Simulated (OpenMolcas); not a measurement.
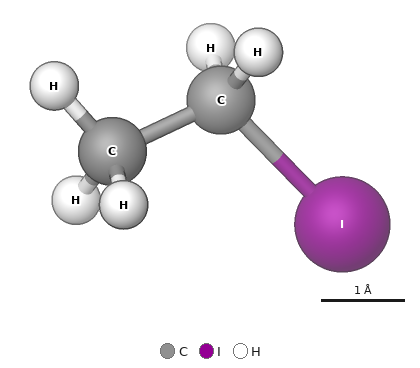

The input geometry (ball-and-stick view, seen at a tilt). Bond lengths as drawn: C–C 1.51 Å, C–H 1.09 Å and C–I 2.17 Å.

Single-point calculation of C₂H₅I (part 1 of 2)

The run: single-point calculation of C₂H₅I, SMILES CCI. Method and program: CASPT2/ANO-RCC-VDZP, DKH2 (OpenMolcas 26.06).

The geometry comes from this level: GFN2-xTB.

## The program's output
```
--- Start Module: gateway ---

                                              &GATEWAY

                       available to each process: 1.9 GB of memory, 1 thread

++    Symmetry information:
      ---------------------

                    Character Table for C1

                             E
                    a        1  x, y, xy, Rz, z, xz, Ry, yz, Rx, I
--

++    Basis set information:
      ----------------------

      Basis set label: C.ANO-RCC...3S2P1D.

      Electronic valence basis set:
      ------------------
      Associated Effective Charge   6.000000 au
      Associated Actual Charge      6.000000 au
      Nuclear Model: Point charge

      Shell  nPrim  nBasis  Cartesian Spherical Contaminant
         s      14       3        X
         p       9       2        X
         d       4       1                 X

      Basis set label: I.ANO-RCC...6S5P3D1F.

      Electronic valence basis set:
      ------------------
      Associated Effective Charge  53.000000 au
      Associated Actual Charge     53.000000 au
      Nuclear Model: Point charge

      Shell  nPrim  nBasis  Cartesian Spherical Contaminant
         s      22       6        X
         p      19       5        X
         d      13       3                 X
         f       5       1                 X

      Basis set label: H.ANO-RCC...2S1P.

      Electronic valence basis set:
      ------------------
      Associated Effective Charge   1.000000 au
      Associated Actual Charge      1.000000 au
      Nuclear Model: Point charge

      Shell  nPrim  nBasis  Cartesian Spherical Contaminant
         s       8       2        X
         p       4       1        X
--

++    Molecular structure info:
      -------------------------

                    ************************************************
                    **** Cartesian Coordinates / bohr, angstrom ****
                    ************************************************

     Center  Label                x              y              z                     x              y              z
        1      C1              -0.946432       1.098366      -0.567069             -0.500830       0.581230      -0.300080
        2      C2               0.485301      -1.202055       0.333064              0.256810      -0.636100       0.176250
        3      I3               4.030635      -0.198081       2.117892              2.132920      -0.104820       1.120740
        4      H4              -2.708091       0.497716      -1.447625             -1.433060       0.263380      -0.766050
        5      H5               0.143657       2.152814      -1.954922              0.076020       1.139220      -1.034500
        6      H6              -1.399191       2.349478       1.000742             -0.740420       1.243290       0.529570
        7      H7               0.971225      -2.447706      -1.225280              0.513950      -1.295270      -0.648390
        8      H8              -0.577103      -2.250532       1.743235             -0.305390      -1.190930       0.922480

                    ***************************************
                    *    InterNuclear Distances / bohr    *
                    ***************************************

               1 C1            2 C2            3 I3            4 H4            5 H5            6 H6
    1 C1       0.000000
    2 C2       2.855176        0.000000
    3 I3       5.801808        4.094260        0.000000
    4 H4       2.059029        4.032099        7.655551        0.000000
    5 H5       2.055794        4.075137        6.101075        3.336040        0.000000
    6 H6       2.056284        4.075596        6.100909        3.337176        3.339911        0.000000
    7 H7       4.084760        2.053340        5.059406        4.718295        4.730964        5.795430
    8 H8       4.085219        2.053433        5.058080        4.719699        5.795283        4.731512

               7 H7            8 H8
    7 H7       0.000000
    8 H8       3.353845        0.000000

                    *******************************************
                    *    InterNuclear Distances / angstrom    *
                    *******************************************

               1 C1            2 C2            3 I3            4 H4            5 H5            6 H6
    1 C1       0.000000
    2 C2       1.510894        0.000000
    3 I3       3.070185        2.166589        0.000000
    4 H4       1.089591        2.133695        4.051143        0.000000
    5 H5       1.087879        2.156470        3.228550        1.765356        0.000000
    6 H6       1.088139        2.156713        3.228462        1.765957        1.767405        0.000000
    7 H7       2.161562        1.086581        2.677323        2.496814        2.503519        3.066810
    8 H8       2.161805        1.086630        2.676621        2.497557        3.066732        2.503808

               7 H7            8 H8
    7 H7       0.000000
    8 H8       1.774778        0.000000

                    **************************************
                    *    Valence Bond Angles / degree    *
                    **************************************
                          Atom centers                 Phi
                      2 C2       1 C1       4 H4       109.20
                      2 C2       1 C1       5 H5       111.11
                      2 C2       1 C1       6 H6       111.12
                      4 H4       1 C1       5 H5       108.34
                      4 H4       1 C1       6 H6       108.37
                      5 H5       1 C1       6 H6       108.63
                      1 C1       2 C2       7 H7       111.60
                      1 C1       2 C2       8 H8       111.62
                      7 H7       2 C2       8 H8       109.50

           ***************************************************************
           *              Valence Dihedral Angles / degree               *
           ***************************************************************
                    Atom centers                       Phi1     Phi2     Theta
           4 H4       1 C1       2 C2       7 H7        109.20   111.60    61.41
           4 H4       1 C1       2 C2       8 H8        109.20   111.62   -61.49
           5 H5       1 C1       2 C2       7 H7        111.11   111.60   -58.03
           5 H5       1 C1       2 C2       8 H8        111.11   111.62   179.07
           6 H6       1 C1       2 C2       7 H7        111.12   111.60  -179.10
           6 H6       1 C1       2 C2       8 H8        111.12   111.62    58.00
--

            Nuclear Potential Energy            214.69327778 au

--- Stop Module: gateway /rc=_RC_ALL_IS_WELL_ ---
--- Module gateway spent 4 seconds ---

--- Start Module: seward ---

                                              &SEWARD

                       available to each process: 1.9 GB of memory, 1 thread

               SEWARD will generate:
                  Multipole Moment integrals up to order  2
                  Kinetic Energy integrals
                  Nuclear Attraction integrals (point charge)
                  One-Electron Hamiltonian integrals
                  Velocity integrals
                  Relativistic Douglas-Kroll-Hess integrals:
                    - Parametrization         : EXP
                    - DKH order of Hamiltonian: 2
                    - DKH order of Properties : 0
                         - multipole moment operators
                         - electric potential operators
                         - contact operators
                  Orbital angular momentum around (  3.2215  -0.1672   1.6933 )
                  Velocity quadrupole around (  3.2215  -0.1672   1.6933 )
                  Atomic mean-field integrals
                  RI decomposed two-electron repulsion integrals stored Cholesky style
                   - acCD auxiliary basis
                   - CD Threshold:   1.00E-04

                   Integrals are discarded if absolute value <: 1.00E-14
                   Integral cutoff threshold is set to       <: 1.00E-16

            Nuclear Potential Energy            214.69327778 au

      Basis set specifications :
      Symmetry species         a
      Basis functions           96

--- Stop Module: seward /rc=_RC_ALL_IS_WELL_ ---
--- Module seward spent 3 seconds ---

--- Start Module: rasscf ---

                                              &RASSCF

                       available to each process: 1.9 GB of memory, 1 thread

      Header of the ONEINT file:
      --------------------------

      OrdInt status: non-squared

      Cartesian coordinates in angstrom:
      -----------------------------------------------------
      No.  Label        X            Y            Z
      -----------------------------------------------------
       1   C1        -0.50083000   0.58123000  -0.30008000
       2   C2         0.25681000  -0.63610000   0.17625000
       3   I3         2.13292000  -0.10482000   1.12074000
       4   H4        -1.43306000   0.26338000  -0.76605000
       5   H5         0.07602000   1.13922000  -1.03450000
       6   H6        -0.74042000   1.24329000   0.52957000
       7   H7         0.51395000  -1.29527000  -0.64839000
       8   H8        -0.30539000  -1.19093000   0.92248000
      -----------------------------------------------------
      Nuclear repulsion energy =  214.69327778

++    Wave function specifications:
      -----------------------------

      Number of closed shell electrons          66
      Number of electrons in active shells       4
      Max number of holes in RAS1 space          0
      Max nr of electrons in RAS3 space          0
      Number of inactive orbitals               33
      Number of active orbitals                  4
      Number of secondary orbitals              59
      Spin quantum number                      0.0
      State symmetry                             1
--

++    Orbital specifications:
      -----------------------

      Symmetry species                           1
                                                 a
      Frozen orbitals                            0
      Inactive orbitals                         33
      Active orbitals                            4
      RAS1 orbitals                              0
      RAS2 orbitals                              4
      RAS3 orbitals                              0
      Secondary orbitals                        59
      Deleted orbitals                           0
      Number of basis functions                 96
--

++    CI expansion specifications:
      ----------------------------

      Number of CSFs                            20
      Number of spin combinations               21
      Number of determinants                    36
      Number of root(s) required                 1
      Root chosen for geometry opt.              1
      CI root used                               1

      highest root included in the CI            1
      max. size of the explicit Hamiltonian     20
--

++    Optimization specifications:
      ----------------------------

      RASSCF algorithm: LK RI/DF
      Maximum number of macro iterations       200
      Maximum number of SX iterations          100
      Threshold for RASSCF energy            1.000E-08
      Threshold for max MO rotation          1.000E-01
      Threshold for max BLB element          1.000E-04
      Level shift parameter                  5.000E-01
      Make Quasi-Newton update
--

      The MO-coefficients are taken from the file:
      step2.RasOrb
      Title: RASSCF average (pseudo-natural) orbitals

      Total molecular charge    0.00

      ************************************************************************************************************************
      *                                            Wave function control section                                             *
      ************************************************************************************************************************

                                         RASSCF iterations: Energy and convergence statistics
                                         ----------------------------------------------------

          iter iter root      energy       change     param      element    value   shift minimum  type update hh:mm:ss
 Nr of preliminary CI iterations:   1
      Total energies have been shifted. Add                -7000.00 au
        1   1    4    1  -189.59765988    0.00E+00   1.27E-05   31  52 1  3.43E-06   0.05   0.00    SX    NO    0:00:00
        2   1    4    1  -189.59765988   -2.95E-10   9.71E-06   33  51 1  1.28E-06   0.05   0.00    SX    NO    0:00:00
        3   1    3    1  -189.59765988   -4.82E-11   7.40E-06   31  52 1  8.24E-07   0.05   0.00    SX    NO    0:00:00
        4   1    3    1  -189.59765988   -7.55E-11   5.69E-06   22  80 1  4.64E-07   0.05   0.00    SX    NO    0:00:00
      Convergence after  4 iterations
        5   1    3    1  -189.59765988   -1.76E-10   5.69E-06   31  40 1 -3.07E-07   0.05   0.00    SX    NO    0:00:00
```

Time and hardware: the OpenMolcas run behind this (8 atoms in its input) took 13 s on one thread of Arm Neoverse V2. Launch command: `pymolcas step3.inp > step3.log`. The host was shared, so the time is rough.
